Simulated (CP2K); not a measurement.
**A workflow on BF2 (SMILES F[B]F)**

We compute energy and gradient (UPBE/TZV2P-MOLOPT-PBE-GTH), then energy and gradient (UPBE/TZV2P-MOLOPT-PBE-GTH), then energy and forces (UPBE/TZV2P-MOLOPT-PBE-GTH) of BF2. The setting varied is the rel cutoff. 

Program for the calculation: CP2K 2026.2.

3 further runs of the same task are left out: 1 that didn't finish, 2 set aside as unsound or not needed.

## (1) The structure to begin with

The species is BF2 (3 atoms), meant as a doublet with charge 0. SMILES: `F[B]F`. The shape is that of a PBE0-D4/def2-TZVP optimisation.

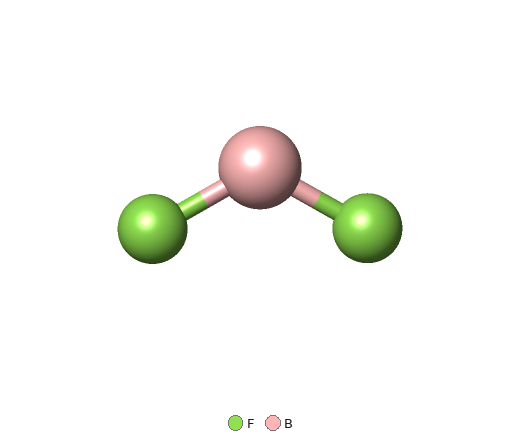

The structure, seen from a chosen angle (fluorine green, boron pink).

## (2) Energy and gradient at UPBE/TZV2P-MOLOPT-PBE-GTH (core potential) (run 4)

File calc.inp:

```
&GLOBAL
 PROJECT calc
 RUN_TYPE ENERGY_FORCE
 PRINT_LEVEL MEDIUM
&END GLOBAL

&FORCE_EVAL
 METHOD QUICKSTEP
 &DFT
  BASIS_SET_FILE_NAME BASIS_MOLOPT_UZH
  POTENTIAL_FILE_NAME POTENTIAL_UZH
  CHARGE 0
  MULTIPLICITY 2
  UNRESTRICTED_KOHN_SHAM T
  ! Quickstep
  &QS
   METHOD GPW
   EPS_DEFAULT 1.0E-10
  &END QS
  &MGRID
   CUTOFF 400
   REL_CUTOFF 40
   NGRIDS 4
  &END MGRID
  ! isolated system
  &POISSON
   PERIODIC NONE
   POISSON_SOLVER MULTIPOLE
  &END POISSON
  &SCF
   SCF_GUESS ATOMIC
   EPS_SCF 1.0E-06
   MAX_SCF 30
   &OT ON
    MINIMIZER CG
    PRECONDITIONER FULL_ALL
   &END OT
   &OUTER_SCF
    EPS_SCF 1.0E-06
    MAX_SCF 8
   &END OUTER_SCF
  &END SCF
  ! functional
  &XC
   &XC_FUNCTIONAL PBE
   &END XC_FUNCTIONAL
  &END XC
  &PRINT
   &MOMENTS
    PERIODIC F
    REFERENCE COM
    MAX_MOMENT 1
   &END MOMENTS
   &MO_CUBES
    NLUMO 3
    NHOMO -1
    WRITE_CUBE F
   &END MO_CUBES
   &HIRSHFELD OFF
   &END HIRSHFELD
  &END PRINT
 &END DFT
 ! structure
 &SUBSYS
  &CELL
   ABC [angstrom] 8.3 8.8 7.5
   PERIODIC NONE
  &END CELL
  &COORD
   SCALED T
   F    0.57927711   0.39868182   0.53288667
   B    0.55107229   0.54468182   0.53572667
   F    0.42072289   0.60131818   0.46427333
  &END COORD
  &KIND F
   BASIS_SET TZV2P-MOLOPT-PBE-GTH-q7
   POTENTIAL GTH-PBE-q7
  &END KIND
  &KIND B
   BASIS_SET TZV2P-MOLOPT-PBE-GTH-q3
   POTENTIAL GTH-PBE-q3
  &END KIND
 &END SUBSYS
 &PRINT
  &FORCES ON
  &END FORCES
 &END PRINT
&END FORCE_EVAL
```

Started as:

```bash
$ OMP_NUM_THREADS=2 cp2k.psmp -i calc.inp > calc.out 2>&1
```

What it wrote, cut to the lines that bear on the results:

```text
CP2K| version string:                                       CP2K version 2026.2
[...]
 GLOBAL| Method name                                                        CP2K
[...]
 GLOBAL| Run type                                                   ENERGY_FORCE
[...]
 DFT| Spin unrestricted (spin-polarized) Kohn-Sham calculation               UKS
 DFT| Multiplicity                                                             2
[...]
 DFT| Charge                                                                   0
[...]
 FUNCTIONAL| PBE:
 QS| Method:                                                                 GPW
[...]
 QS| Density cutoff [a.u.]:                                                200.0
[...]
 QS| Relative density cutoff [a.u.]:                                        20.0
[...]
                             - Atoms:                                          3
[...]
                             - Spherical basis functions:                     87
[...]
 Number of electrons:                                                          9
[...]
     1 OT CG       0.15E+00    0.7     0.10102438       -49.6228256483 -4.96E+01
[...]
    26 OT CG       0.28E+00    0.7     0.00000070       -51.3354982789 -3.50E-10
  *** SCF run converged in    26 steps ***
[...]
  Overlap energy of the core charge distribution:               0.00000274986658
  Self energy of the core charge distribution:               -134.76096118784298
  Core Hamiltonian energy:                                     38.28720149747245
  Hartree energy:                                              55.51146472209086
  Exchange-correlation energy:                                -10.37320606051819
  Total energy:                                               -51.33549827893128
[...]
                     Mulliken Population Analysis
 #  Atom  Element  Kind  Atomic population (alpha,beta) Net charge  Spin moment
       1     F        1         3.641016     3.634241    -0.275258     0.006775
       2     B        2         1.717889     0.731464     0.550647     0.986426
       3     F        1         3.641094     3.634295    -0.275389     0.006799
 # Total charge and spin        9.000000     8.000000    -0.000000     1.000000
[...]
  Dipole moment [Debye]
    X=  0.1319372E+00 Y=  0.1261983E+00 Z=  0.8541817E-01  Total=      0.2015681
[...]
 WARNING : did not converge in ot_eigensolver
 number of iterations          299  exceeded maximum
 current gradient / target gradient   1.0109396237660694E-004  /    1.0000000000000001E-005
[...]
 WARNING : did not converge in ot_eigensolver
 number of iterations          299  exceeded maximum
 current gradient / target gradient   1.8786408919672221E-004  /    1.0000000000000001E-005
[...]
 HOMO - LUMO gap [eV] :    7.646967
[...]
 ENERGY| Total FORCE_EVAL ( QS ) energy [hartree]            -51.335498279029323
 FORCES| Atomic forces [hartree/bohr]
 FORCES|   Atom     x               y               z               |f|
 FORCES|      1  6.49419121E-03 -1.94661721E-02 -7.52935876E-03   2.18585823E-02
 FORCES|      2  1.07646478E-02  1.01821790E-02  7.23668476E-03   1.64901188E-02
 FORCES|      3 -1.51255795E-02  8.38456448E-03 -3.85287751E-03   1.77180344E-02
 FORCES| Sum     2.13325951E-03 -8.99428671E-04 -4.14555151E-03
 FORCES| Total atomic force                                       4.74819602E-03
[...]
```

Run time: 31 s. Hardware: 2 threads of Intel Xeon Platinum 8488C (Sapphire Rapids), shared host; peak memory 0.69 GiB.

## (3) Energy and gradient at UPBE/TZV2P-MOLOPT-PBE-GTH (core potential) (run 5)

File gas.inp:

```
&GLOBAL
 PROJECT_NAME gas
 RUN_TYPE ENERGY_FORCE
 PRINT_LEVEL MEDIUM
&END GLOBAL

&FORCE_EVAL
 METHOD QUICKSTEP
 &DFT
  BASIS_SET_FILE_NAME BASIS_MOLOPT_UZH
  POTENTIAL_FILE_NAME POTENTIAL_UZH
  MULTIPLICITY 2
  LSD T
  &QS
   METHOD GPW
   EPS_DEFAULT 1.0E-10
  &END QS
  &MGRID
   CUTOFF 400
   REL_CUTOFF 60
   NGRIDS 4
  &END MGRID
  &POISSON
   PERIODIC NONE
   POISSON_SOLVER MULTIPOLE
  &END POISSON
  &SCF
   SCF_GUESS ATOMIC
   EPS_SCF 1.0E-06
   MAX_SCF 30
   &OT
    MINIMIZER CG
    PRECONDITIONER FULL_ALL
   &END OT
   &OUTER_SCF
    EPS_SCF 1.0E-06
    MAX_SCF 8
   &END OUTER_SCF
  &END SCF
  &XC
   &XC_FUNCTIONAL PBE
   &END XC_FUNCTIONAL
  &END XC
  &PRINT
   &MOMENTS
    PERIODIC F
    REFERENCE COM
    MAX_MOMENT 1
   &END MOMENTS
   &MO_CUBES
    NLUMO 3
    NHOMO -1
    WRITE_CUBE F
   &END MO_CUBES
   &HIRSHFELD OFF
   &END HIRSHFELD
  &END PRINT
 &END DFT
 &SUBSYS
  &CELL
   ABC 8.3 8.8 7.5
   PERIODIC NONE
  &END CELL
  &COORD
   SCALED T
   F    0.57927711   0.39868182   0.53288667
   B    0.55107229   0.54468182   0.53572667
   F    0.42072289   0.60131818   0.46427333
  &END COORD
  &KIND F
   BASIS_SET TZV2P-MOLOPT-PBE-GTH-q7
   POTENTIAL GTH-PBE-q7
  &END KIND
  &KIND B
   BASIS_SET TZV2P-MOLOPT-PBE-GTH-q3
   POTENTIAL GTH-PBE-q3
  &END KIND
 &END SUBSYS
 &PRINT
  &FORCES ON
  &END FORCES
 &END PRINT
&END FORCE_EVAL
```

Started as:

```bash
$ OMP_NUM_THREADS=2 cp2k.psmp gas.inp > gas.out
```

What it wrote, cut to the lines that bear on the results:

```text
CP2K| version string:                                       CP2K version 2026.2
[...]
 GLOBAL| Method name                                                        CP2K
[...]
 GLOBAL| Run type                                                   ENERGY_FORCE
[...]
 DFT| Spin unrestricted (spin-polarized) Kohn-Sham calculation               UKS
 DFT| Multiplicity                                                             2
[...]
 DFT| Charge                                                                   0
[...]
 FUNCTIONAL| PBE:
 QS| Method:                                                                 GPW
[...]
 QS| Density cutoff [a.u.]:                                                200.0
[...]
 QS| Relative density cutoff [a.u.]:                                        30.0
[...]
                             - Atoms:                                          3
[...]
                             - Spherical basis functions:                     87
[...]
 Number of electrons:                                                          9
[...]
     1 OT CG       0.15E+00    0.6     0.10102414       -49.6228185342 -4.96E+01
[...]
    26 OT CG       0.28E+00    0.6     0.00000070       -51.3354914560 -3.49E-10
  *** SCF run converged in    26 steps ***
[...]
  Overlap energy of the core charge distribution:               0.00000274986658
  Self energy of the core charge distribution:               -134.76096118784298
  Core Hamiltonian energy:                                     38.28723356154895
  Hartree energy:                                              55.51144760028239
  Exchange-correlation energy:                                -10.37321417983722
  Total energy:                                               -51.33549145598227
[...]
 HOMO - LUMO gap [eV] :    7.646918
[...]
 ENERGY| Total FORCE_EVAL ( QS ) energy [hartree]            -51.335491456080760
 FORCES| Atomic forces [hartree/bohr]
 FORCES|   Atom     x               y               z               |f|
 FORCES|      1  6.50450949E-03 -1.94625397E-02 -7.52180322E-03   2.18558143E-02
 FORCES|      2  1.07649468E-02  1.01801905E-02  7.23658460E-03   1.64890422E-02
 FORCES|      3 -1.51332160E-02  8.38371132E-03 -3.76084988E-03   1.77043733E-02
 FORCES| Sum     2.13624021E-03 -8.98637900E-04 -4.04606849E-03
 FORCES| Total atomic force                                       4.66280415E-03
[...]
```

Wall time 31 s (2 threads of Intel Xeon Platinum 8488C (Sapphire Rapids), shared host); peak memory 0.69 GiB.

## (4) Energy and forces at UPBE/TZV2P-MOLOPT-PBE-GTH (core potential) (run 6)

File molecule.inp:

```
&GLOBAL
   PROJECT_NAME molecule
   RUN_TYPE ENERGY_FORCE
   PRINT_LEVEL MEDIUM
&END GLOBAL
&FORCE_EVAL
   METHOD Quickstep
   &DFT
      BASIS_SET_FILE_NAME BASIS_MOLOPT_UZH
      POTENTIAL_FILE_NAME POTENTIAL_UZH
      MULTIPLICITY 2
      UKS T
      &QS
         METHOD GPW
         EPS_DEFAULT 1.0E-10
      &END QS
      # plane-wave cutoff in Ry
      &MGRID
         CUTOFF 400
         REL_CUTOFF 80
         NGRIDS 4
      &END MGRID
      &POISSON
         PERIODIC NONE
         POISSON_SOLVER MULTIPOLE
      &END POISSON
      &SCF
         SCF_GUESS ATOMIC
         EPS_SCF 1.0E-06
         MAX_SCF 30
         &OT
            MINIMIZER CG
            PRECONDITIONER FULL_ALL
         &END OT
         &OUTER_SCF
            EPS_SCF 1.0E-06
            MAX_SCF 8
         &END OUTER_SCF
      &END SCF
      # functional
      &XC
         &XC_FUNCTIONAL PBE
         &END XC_FUNCTIONAL
      &END XC
      &PRINT
         &MOMENTS
            PERIODIC F
            REFERENCE COM
            MAX_MOMENT 1
         &END MOMENTS
         &MO_CUBES
            NLUMO 3
            NHOMO -1
            WRITE_CUBE F
         &END MO_CUBES
         &HIRSHFELD OFF
         &END HIRSHFELD
      &END PRINT
   &END DFT
   # structure
   &SUBSYS
      &CELL
         ABC 8.3 8.8 7.5
         PERIODIC NONE
      &END CELL
      &COORD
         SCALED T
         F    0.57927711   0.39868182   0.53288667
         B    0.55107229   0.54468182   0.53572667
         F    0.42072289   0.60131818   0.46427333
      &END COORD
      &KIND F
         BASIS_SET TZV2P-MOLOPT-PBE-GTH-q7
         POTENTIAL GTH-PBE-q7
      &END KIND
      &KIND B
         BASIS_SET TZV2P-MOLOPT-PBE-GTH-q3
         POTENTIAL GTH-PBE-q3
      &END KIND
   &END SUBSYS
   # extra output
   &PRINT
      &FORCES ON
      &END FORCES
   &END PRINT
&END FORCE_EVAL
```

Started as:

```bash
$ OMP_NUM_THREADS=2 cp2k.psmp -i molecule.inp > molecule.out 2>&1
```

What it wrote, cut to the lines that bear on the results:

```text
CP2K| version string:                                       CP2K version 2026.2
[...]
 GLOBAL| Method name                                                        CP2K
[...]
 GLOBAL| Run type                                                   ENERGY_FORCE
[...]
 DFT| Spin unrestricted (spin-polarized) Kohn-Sham calculation               UKS
 DFT| Multiplicity                                                             2
[...]
 DFT| Charge                                                                   0
[...]
 FUNCTIONAL| PBE:
 QS| Method:                                                                 GPW
[...]
 QS| Density cutoff [a.u.]:                                                200.0
[...]
 QS| Relative density cutoff [a.u.]:                                        40.0
[...]
                             - Atoms:                                          3
[...]
                             - Spherical basis functions:                     87
[...]
 Number of electrons:                                                          9
[...]
     1 OT CG       0.15E+00    0.6     0.10102414       -49.6228185346 -4.96E+01
[...]
    26 OT CG       0.28E+00    0.6     0.00000070       -51.3354914560 -3.50E-10
  *** SCF run converged in    26 steps ***
[...]
  Overlap energy of the core charge distribution:               0.00000274986658
  Self energy of the core charge distribution:               -134.76096118784298
  Core Hamiltonian energy:                                     38.28723355633676
  Hartree energy:                                              55.51144760528737
  Exchange-correlation energy:                                -10.37321417960328
  Total energy:                                               -51.33549145595556
[...]
 HOMO - LUMO gap [eV] :    7.646918
[...]
 ENERGY| Total FORCE_EVAL ( QS ) energy [hartree]            -51.335491456053816
 FORCES| Atomic forces [hartree/bohr]
 FORCES|   Atom     x               y               z               |f|
 FORCES|      1  6.50451049E-03 -1.94625392E-02 -7.52180317E-03   2.18558141E-02
 FORCES|      2  1.07649458E-02  1.01801946E-02  7.23658424E-03   1.64890439E-02
 FORCES|      3 -1.51332163E-02  8.38371231E-03 -3.76081452E-03   1.77043665E-02
 FORCES| Sum     2.13623996E-03 -8.98632347E-04 -4.04603344E-03
 FORCES| Total atomic force                                       4.66277256E-03
[...]
```

It took 30 s on 2 threads of Intel Xeon Platinum 8488C (Sapphire Rapids), shared host; peak memory 0.69 GiB.

## (5) What came out

| quantity | value |
| --- | --- |
| run 4, UPBE/TZV2P-MOLOPT-PBE-GTH: total energy | -51.33550 Eh |
| run 4, UPBE/TZV2P-MOLOPT-PBE-GTH: dipole moment | 0.20 D |
| run 4, UPBE/TZV2P-MOLOPT-PBE-GTH: HOMO energy (highest over α and β) | -5.84 eV |
| run 4, UPBE/TZV2P-MOLOPT-PBE-GTH: LUMO energy (lowest over α and β) | -2.88 eV |
| run 4, UPBE/TZV2P-MOLOPT-PBE-GTH: ⟨S²⟩ | 0.753 |
| run 5, UPBE/TZV2P-MOLOPT-PBE-GTH: total energy | -51.33549 Eh |
